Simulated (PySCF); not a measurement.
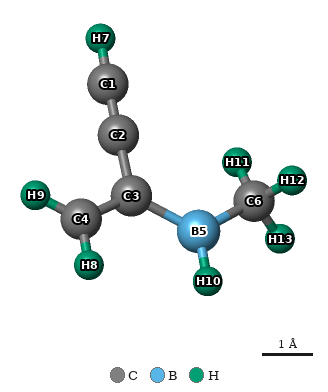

This is the input geometry for a relaxation of C5H7B. Style: ball-and-stick. Shown at a tilt.

The start comes from GFN2-xTB. Its atoms were then displaced at random by about 0.01 Å.

Method: PySCF, PBE0-D3(BJ)/def2-SVP geometry optimisation, gas phase.

```xyz
13

C     1.5791    1.9274    0.1280
C     1.1492    0.8181    0.0823
C     0.6283   -0.5058    0.0207
C     1.5612   -1.5173    0.0277
B    -0.8964   -0.7383   -0.0490
C    -1.9036    0.4765   -0.0666
H     1.9266    2.9365    0.1594
H     1.2104   -2.5377   -0.0168
H     2.5936   -1.3546    0.0941
H    -1.2941   -1.8357   -0.0916
H    -1.4677    1.4233    0.2220
H    -2.2789    0.5812   -1.0733
H    -2.8018    0.3093    0.5526
```

**Where does the relaxation end?**

The atom that moves furthest after the best rigid fit is H8 (0.13 Å). By element the largest moves are H 0.13 Å, C 0.09 Å, B 0.06 Å. Near-neighbour distances that change, for instance: C4–H9 1.047 → 1.095 Å, B5–H10 1.168 → 1.215 Å, C6–H12 1.079 → 1.108 Å, C1–C2 1.191 → 1.215 Å. Bond angles that change, for instance: C2–C3–C4 115.8° → 120.9°, C4–C3–B5 124.0° → 119.0°, C3–B5–C6 121.0° → 124.0°. After 7 geometry steps the energy has fallen by 0.199 eV.

Final geometry:

```xyz
13

C     1.6086    2.0086    0.1289
C     1.2113    0.8617    0.0859
C     0.6805   -0.4651    0.0234
C     1.5006   -1.5426    0.0350
B    -0.8677   -0.6912   -0.0461
C    -1.9165    0.4583   -0.0518
H     1.9746    3.0177    0.1678
H     1.0801   -2.5504   -0.0183
H     2.5897   -1.4518    0.1018
H    -1.2314   -1.8467   -0.1334
H    -1.5161    1.4513    0.1975
H    -2.3197    0.5054   -1.0832
H    -2.7879    0.2279    0.5821
```

The end point in the same view:

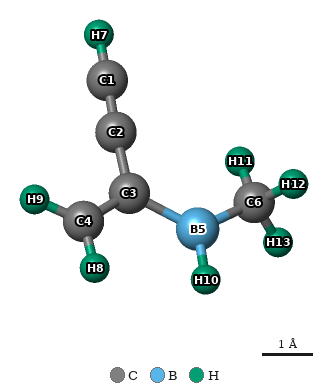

Cost: the PBE0-D3(BJ)/def2-SVP geometry optimisation behind this (13 atoms in its input) took 43 s of wall time on one thread of Arm Neoverse V1, with a peak memory of 0.51 GiB. The host was shared with other jobs, which can slow a run.
